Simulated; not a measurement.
# Lattice vibrations of KF along high-symmetry lines

A single layer of KF with a square cell, 2.6 Å from its lowest to its highest nuclei, with a = 3.582 Å in the plane. Frequencies computed with LDA by linear response on a 4 × 4 × 1 mesh of wavevectors (a plane-wave cutoff of 420 eV and 8 × 8 × 1 k-points). The density of states beside it is slightly smoothed.

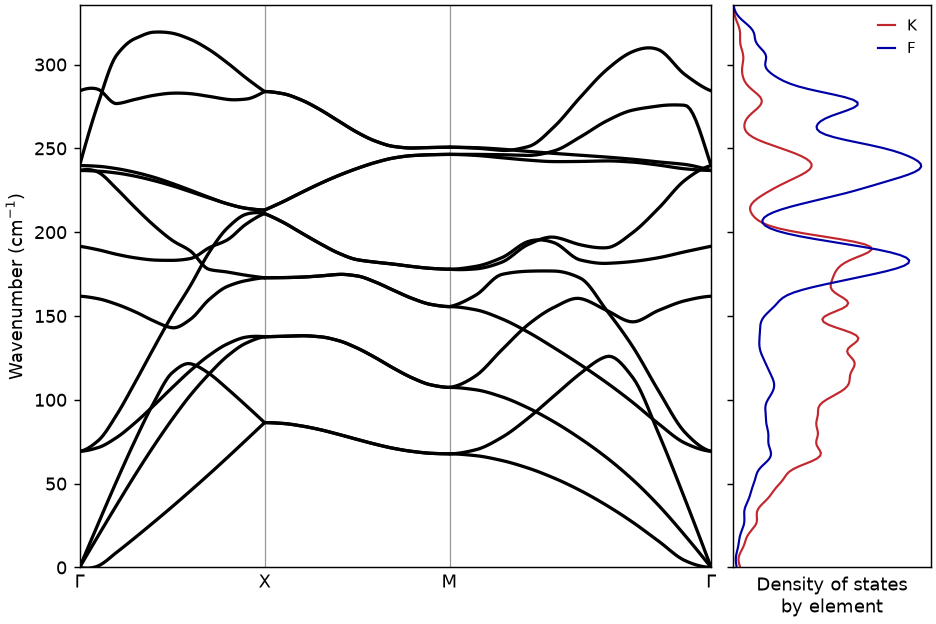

12 branches are drawn, three for each of the four atoms of the primitive cell. On the lines shown the spectrum ends at 319 cm⁻¹, between Γ and X, about 40 % of the way from Γ. In the lowest 30 % of the frequency range K has 70 % of the density of states, in the highest quarter F has 79 %. Half of the modes lie below 178 cm⁻¹. With these modes the heat capacity at 300 K is 94 % of the Dulong–Petit value.

Run time: 3.8 min on 8 threads of Arm Neoverse V1, shared host (DFPT phonons, LDA, KF, 4 atoms, k-mesh 8×8×1, cutoff 420 eV, q-mesh 4×4×1).
